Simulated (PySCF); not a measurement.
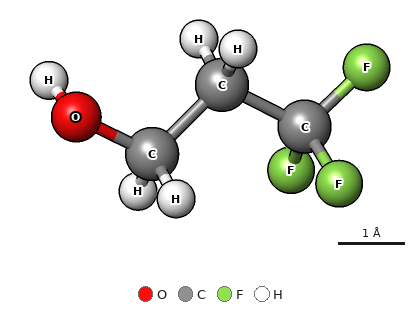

*The input geometry (ball-and-stick view, seen at a tilt).*

**Geometry relaxation of C3H5F3O**

C3H5F3O, computed with PBE0-D3(BJ)/def2-SVP geometry optimisation from a GFN2-xTB Hessian, gas phase (PySCF 2.14.0).

The input:
```
{"job": {"kind": "geom", "xc": "PBE0", "basis": "def2-SVP", "d3": "d3bj", "grid": 1, "maxiter": 40}, "charge": 0, "multiplicity": 1}
O      2.266255     0.215775     0.048022
C      1.010462    -0.162553    -0.439678
C     -0.132362     0.339220     0.460270
C     -1.481143    -0.037389    -0.111710
F     -1.635798    -1.367348    -0.216540
F     -2.492415     0.401660     0.653369
F     -1.682566     0.465945    -1.336950
H      2.433584    -0.222966     0.890013
H      0.927349     0.294762    -1.428629
H      0.937279    -1.253248    -0.550118
H     -0.061112    -0.100807     1.457994
H     -0.088334     1.426263     0.547930
```

The first line tells a small driver script what to run in PySCF; the rest is the geometry in Å.

Machine: 1 CPU thread, shared host.

Command:
```bash
OMP_NUM_THREADS=1 python <driver script> task.json out
```

What the program printed:
```
step      E/eV     max force
  0    -13366.93195   1.0643
  1    -13366.95630   0.2944
  2    -13366.95830   0.0458
  3    -13366.95826   0.0464
  4    -13366.95837   0.0110
```

Trajectory as extended XYZ (Å, eV, eV/Å), 5 frames, from step=0 to step=4:
```
12
Properties=species:S:1:pos:R:3:forces:R:3 step=0 energy=-13366.93195
O     2.2663    0.2158    0.0480    0.1080   0.1180   0.0680
C     1.0105   -0.1626   -0.4397    0.1710   0.2660   0.7220
C    -0.1324    0.3392    0.4603   -0.0910  -0.4690  -0.9510
C    -1.4811   -0.0374   -0.1117   -0.5330  -0.0300   0.1470
F    -1.6358   -1.3673   -0.2165    0.2300   0.0910   0.0510
F    -2.4924    0.4017    0.6534    0.2390   0.0370   0.0270
F    -1.6826    0.4659   -1.3370    0.2490   0.0560   0.0720
H     2.4336   -0.2230    0.8900   -0.0980  -0.0260  -0.0920
H     0.9273    0.2948   -1.4286   -0.1440   0.0030  -0.2390
H     0.9373   -1.2532   -0.5501   -0.1380  -0.2190  -0.1330
H    -0.0611   -0.1008    1.4580   -0.0060  -0.0840   0.2600
H    -0.0883    1.4263    0.5479    0.0130   0.2570   0.0670
12
Properties=species:S:1:pos:R:3:forces:R:3 step=1 energy=-13366.95630
O     2.2592    0.2654    0.0555   -0.0550  -0.0260  -0.0250
C     1.0226   -0.1754   -0.4263   -0.0710   0.0010  -0.1510
C    -0.1366    0.3102    0.4357   -0.0280   0.0660   0.1450
C    -1.4971   -0.0304   -0.1147    0.2890   0.0510  -0.0230
F    -1.6493   -1.3547   -0.2483   -0.0940   0.0270  -0.0020
F    -2.4696    0.4136    0.6843   -0.0330  -0.0460  -0.0480
F    -1.6816    0.5143   -1.3248   -0.0810  -0.0360   0.0430
H     2.4357   -0.1825    0.8888    0.0120  -0.0100   0.0190
H     0.9072    0.2378   -1.4433    0.0410  -0.0320   0.0940
H     0.9716   -1.2779   -0.5264    0.0260   0.0440   0.0150
H    -0.0801   -0.1266    1.4481   -0.0030   0.0320  -0.0570
H    -0.0807    1.4055    0.5454   -0.0030  -0.0720  -0.0090
12
Properties=species:S:1:pos:R:3:forces:R:3 step=2 energy=-13366.95830
O     2.2598    0.2463    0.0673    0.0240  -0.0050   0.0350
C     1.0207   -0.1634   -0.4312   -0.0240  -0.0310  -0.0050
C    -0.1358    0.3233    0.4344    0.0230   0.0140   0.0370
C    -1.4895   -0.0362   -0.1114   -0.0200  -0.0090   0.0070
F    -1.6395   -1.3627   -0.2249    0.0070  -0.0190  -0.0090
F    -2.4702    0.4072    0.6792   -0.0060   0.0180   0.0150
F    -1.6869    0.4863   -1.3274   -0.0010   0.0170  -0.0280
H     2.4249   -0.2217    0.8927    0.0010   0.0100  -0.0200
H     0.9236    0.2693   -1.4377   -0.0040   0.0080  -0.0190
H     0.9551   -1.2620   -0.5503    0.0010   0.0030   0.0040
H    -0.0716   -0.1048    1.4484   -0.0020   0.0030  -0.0200
H    -0.0893    1.4178    0.5347    0.0000  -0.0090   0.0020
12
Properties=species:S:1:pos:R:3:forces:R:3 step=3 energy=-13366.95826
O     2.2583    0.2573    0.0568   -0.0170   0.0020  -0.0280
C     1.0191   -0.1733   -0.4279    0.0230   0.0190   0.0090
C    -0.1356    0.3170    0.4383    0.0000  -0.0120  -0.0260
C    -1.4901   -0.0312   -0.1144   -0.0460   0.0000  -0.0060
F    -1.6439   -1.3560   -0.2481    0.0110   0.0160   0.0040
F    -2.4704    0.4042    0.6821    0.0140   0.0000  -0.0010
F    -1.6863    0.5100   -1.3236    0.0160  -0.0020   0.0170
H     2.4335   -0.1936    0.8887    0.0010  -0.0160   0.0160
H     0.9116    0.2439   -1.4409    0.0010  -0.0060   0.0090
H     0.9647   -1.2740   -0.5285   -0.0040  -0.0010  -0.0030
H    -0.0773   -0.1157    1.4496    0.0000  -0.0040   0.0080
H    -0.0826    1.4106    0.5419    0.0030   0.0040   0.0000
12
Properties=species:S:1:pos:R:3:forces:R:3 step=4 energy=-13366.95837
O     2.2586    0.2549    0.0599    0.0010  -0.0020   0.0000
C     1.0198   -0.1703   -0.4287   -0.0010   0.0010   0.0020
C    -0.1358    0.3185    0.4370   -0.0020  -0.0020  -0.0030
C    -1.4908   -0.0326   -0.1136    0.0100   0.0040   0.0020
F    -1.6425   -1.3579   -0.2412   -0.0050   0.0010  -0.0010
F    -2.4705    0.4057    0.6814   -0.0010   0.0020   0.0000
F    -1.6860    0.5032   -1.3248   -0.0020   0.0040   0.0000
H     2.4317   -0.2020    0.8893    0.0000  -0.0040  -0.0010
H     0.9149    0.2509   -1.4399   -0.0010   0.0000  -0.0010
H     0.9625   -1.2704   -0.5343   -0.0020  -0.0030  -0.0020
H    -0.0761   -0.1131    1.4490    0.0010  -0.0020   0.0020
H    -0.0846    1.4123    0.5399    0.0020   0.0010   0.0020
```

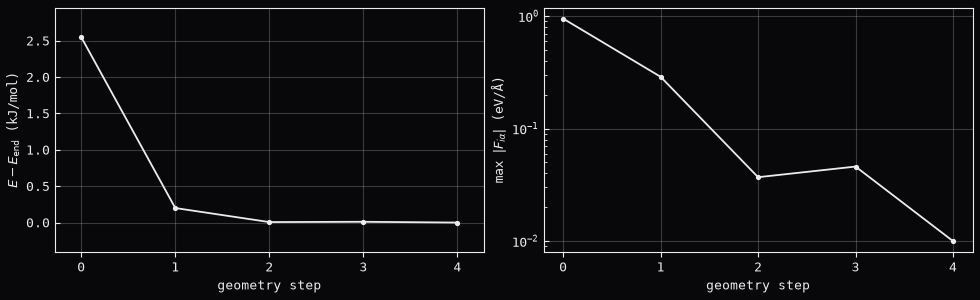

*Progress of the relaxation, step by step (steps are counted from 0).*

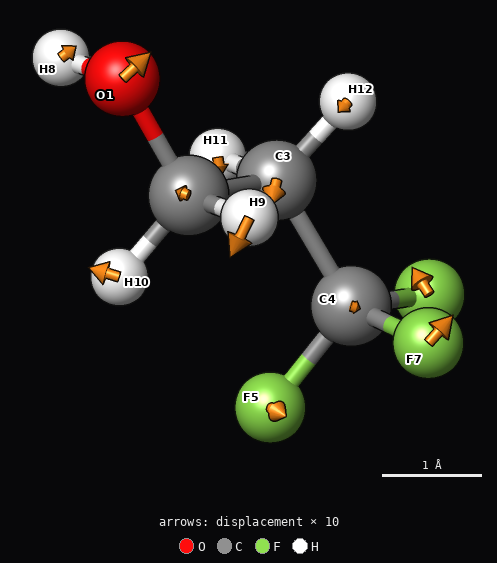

*The starting structure with the displacements as orange arrows, magnified 10 times (ball-and-stick view, seen at a tilt). The two geometries are laid on each other by the best rigid fit.*

The largest move after the best rigid fit is that of H9, 0.047 Å. By element the largest moves are H 0.047 Å, O 0.042 Å, F 0.040 Å, C 0.031 Å. Among the contacts that change: C2–C3 1.539 → 1.524 Å, C3–C4 1.513 → 1.504 Å, C2–H10 1.099 → 1.107 Å, C2–H9 1.093 → 1.100 Å. Among the angles that change: C2–C3–C4 111.1° → 113.6°. The energy falls by 2.55 kJ/mol in 4 geometry steps. The largest force component goes from 0.95 to 0.01 eV/Å. (Atoms are counted from 1 in the order of the input.)

Key numbers:

```json
{"quantity": "outcome", "value": "converged"}
{"quantity": "total energy", "value": "−491.226664 hartree"}
{"quantity": "wall time", "value": "19 s"}
{"quantity": "peak memory", "value": "0.5 GiB"}
```

Hardware: one thread of Intel Xeon 6975P-C. The machine was shared with other jobs.
